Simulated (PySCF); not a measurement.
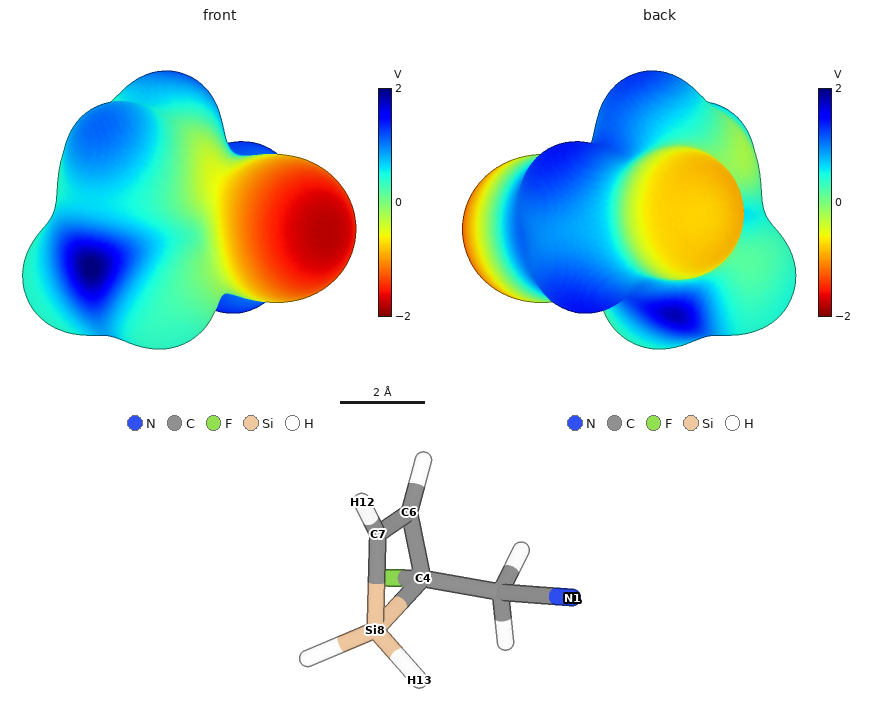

The picture shows: C5H6FNSi (SMILES N#CC[C@]1(F)C=C[SiH2]1). The molecular electrostatic potential painted on the density surface at 0.002 e/bohr³, seen from the front and from behind; the colour scale runs from red (negative) to blue (positive). The bare structure is drawn below in the same view.

Geometry: GFN2-xTB.

Theory: wB97X-D/def2-SVPD, SCF density, gas phase (PySCF).

Input

```
{"job": {"kind": "uv", "xc": "wB97X-D", "basis": "def2-SVPD", "nstates": 8, "ntriplets": 3}, "charge": 0, "multiplicity": 1}
N     -1.446947     1.743007     1.715331
C     -1.513560     0.956800     0.887881
C     -1.580898    -0.033361    -0.149910
C     -0.180034    -0.513460    -0.539048
F     -0.355833    -1.447753    -1.565688
C      0.618741    -1.081569     0.605770
C      1.703948    -0.306585     0.681638
Si     1.271167     0.775805    -0.806564
H     -2.179662    -0.880537     0.203670
H     -2.074294     0.396015    -1.027020
H      0.329043    -1.930345     1.205450
H      2.497992    -0.383839     1.405356
H      0.899681     2.169908    -0.599312
H      2.009976     0.535440    -2.039720
```

Run with:

```sh
OMP_NUM_THREADS=1 python probes_run.py task.json out
```

**Describe the electrostatic potential map.**

The most negative region (about −1.8 V) lies over N1, the most positive (about +1.9 V) over Si8. N1 is a likely acceptor of a hydrogen bond.

**What dipole moment does the calculation give?**

Its dipole moment is 1.92 D.

Run time: the TDDFT wB97X-D/def2-SVPD run behind this (14 atoms in its input) took 89 s on one thread of Arm Neoverse N1, with a peak memory of 0.91 GiB. The host was shared with other jobs.
